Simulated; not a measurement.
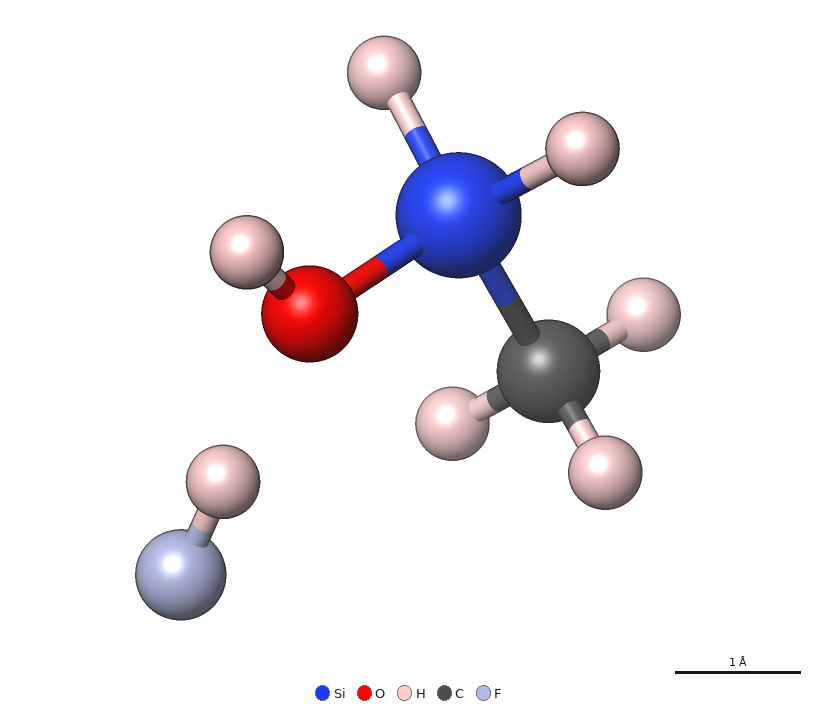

Ball-and-stick drawing of a structure. Every bond is drawn as one stick, whatever its order.

The computed structure is the end point of a PBE0-D4/def2-TZVP optimisation.

Describe the molecule.

Formula CH7FOSi. Judged by distances it falls into 2 fragments: CH6OSi, HF. This geometry has C1 symmetry. Coordination: 1 Si tetrahedral; 1 O bent; 1 C tetrahedral.

Cost: the PBE0-D4/def2-TZVP run behind this (11 atoms in its input) took 2.3 min on 4 threads of Arm Neoverse V1. The host was shared, so the time is rough. The program was a development build.
